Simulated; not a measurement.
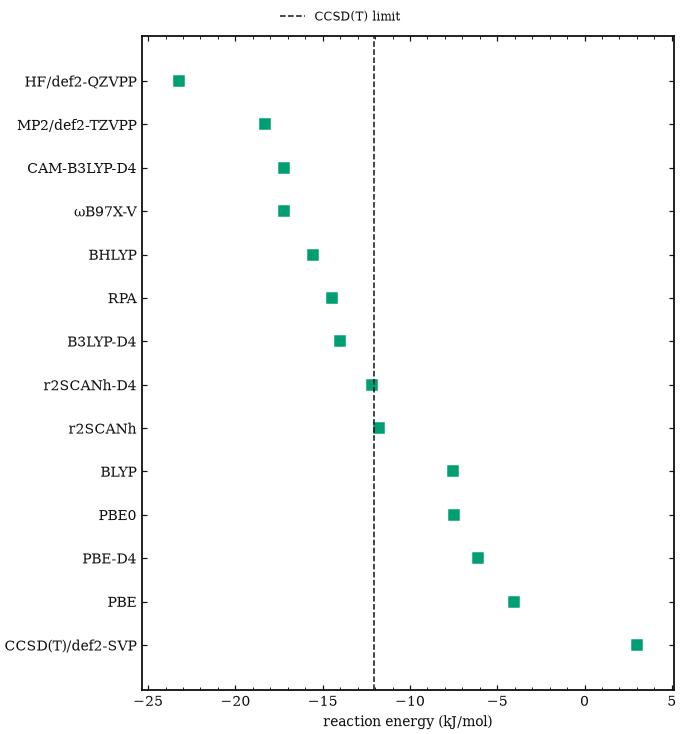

Electronic reaction energy of ZnAlSiH₅ ([AlH2][SiH2][ZnH]) + H₂S (S) → AlSiH₅S ([AlH2][SiH2]S) + ZnH₂ ([ZnH2]) (SMILES in brackets) at several levels (functionals in def2-TZVPP unless a basis is named), isolated molecules at PBE0-D4 triple-zeta geometries, minima by their frequencies, no zero-point or thermal terms. The line is frozen-core CCSD(T) at the basis limit (MP2 extrapolated from triple and quadruple zeta, plus CCSD(T) less MP2 in a smaller set). Choice of cores on heavy atoms: Zn/Cu 3s3p. RPA holds a correlation term that converges slowly with the basis, so part of the distance to the limit is basis error. No dispersion term is added to BHLYP, r2SCANh, BLYP, PBE0 and PBE. The distance of MP2/def2-TZVPP and CCSD(T)/def2-SVP to the limit includes basis error.

**What range do the values span, the line included?**

From −23.3 kJ/mol (HF/def2-QZVPP) to 3.0 kJ/mol (CCSD(T)/def2-SVP).

**Give the values.**

```tsv
level	kJ/mol	less CCSD(T) limit
HF/def2-QZVPP	−23.3	−11.2
MP2/def2-TZVPP	−18.3	−6.2
CAM-B3LYP-D4	−17.2	−5.2
ωB97X-V	−17.2	−5.2
BHLYP	−15.6	−3.5
RPA	−14.4	−2.4
B3LYP-D4	−14.0	−2.0
r2SCANh-D4	−12.2	−0.1
r2SCANh	−11.8	0.3
BLYP	−7.5	4.5
PBE0	−7.5	4.6
PBE-D4	−6.1	5.9
PBE	−4.0	8.0
CCSD(T)/def2-SVP	3.0	15.0
CCSD(T) limit	−12.0	0.0
```

Note: no scalar relativity up to krypton.
